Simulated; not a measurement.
## Single-point calculation of SnF3

System: SnF3, multiplicity 2.
Method: MP2/def2-SVP, UHF, core potentials def2-SVP.

The geometry was optimised with B3LYP/def2-SVP.

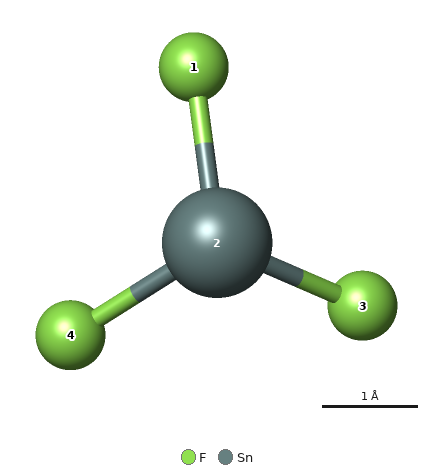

*The input geometry (ball-and-stick view, seen on its broad side; atoms are numbered from 1 in the order of the input). Sticks mark near contacts.*

Bond lengths as drawn: F–Sn 1.95 Å.

## The input
```yaml
basis:
  gaussian:
    orbitals: def2-SVP
crystal:
  periodic: [false, false, false]
  atoms:
    - {symbol: F, position_ang: [0.148525, -0.900609, 1.678727]}
    - {symbol: Sn, position_ang: [-0.057621, 0.056003, -0.003940]}
    - {symbol: F, position_ang: [-0.468084, -1.298627, -1.340149]}
    - {symbol: F, position_ang: [1.712280, 0.729533, -0.454238]}
magnetization:
  spin_polarized: true
  initial_magnetization: 1
correlation:
  method: mp2
  frozen_orbitals: {F: 1, Sn: 4}
```

Launch command:
```bash
dft run in.yaml --threads 1 --pin off --max-ram 3480MiB --events-out events.jsonl --progress --plain --runs-dir runs
```

## Log
```
Functional definition: HF
  name "HF"
  exchange = exact_x
  correlation = 0
720 factors; integrals over basis functions are off by at most 1.7e-4 eV
mean field evaluation 1: about -13913.0529 eV, gradient 3.3e1 eV
mean field evaluation 2: about -13913.1530 eV, gradient 3.3e1 eV
mean field evaluation 4: about -13917.5718 eV, gradient 2.1e0 eV
mean field evaluation 8: about -13917.6764 eV, gradient 2.3e-1 eV
mean field evaluation 16: about -13917.6778 eV, gradient 1.9e-6 eV
mean field -13917.67777110 eV, -511.4652243469 hartree, gradient 2.0e-6 eV, S^2 0.759779; 0 other end points of the search recorded, 0 dependent functions left out
7 core orbitals not correlated: weight in the atoms' cores, before any rotation towards them, 1.000 or more for the frozen orbitals, at most 0.000 for the correlated occupied ones
reference -13917.67777110 eV, -511.4652243469 hartree; 18, 17 occupied and 43, 44 virtual orbitals, 720 factors
second order -17.84842977 eV of doubles, -0.00000000 eV of singles
Total energy: -13935.52620086 eV, -512.1211420428 hartree
```

## Results in brief

```tsv
quantity	value
outcome	converged
total energy	−512.121142 hartree
SCF energy	−511.465224 hartree
MP2 energy	−512.121142 hartree
correlation energy	−0.655918 hartree
basis functions	68
⟨S²⟩	0.760
SCF solution under orbital rotations	stable
hardware	1 thread of Arm Neoverse V2, 24 GiB of memory available, shared host
wall time	1 s
peak memory	0.13 GiB
```
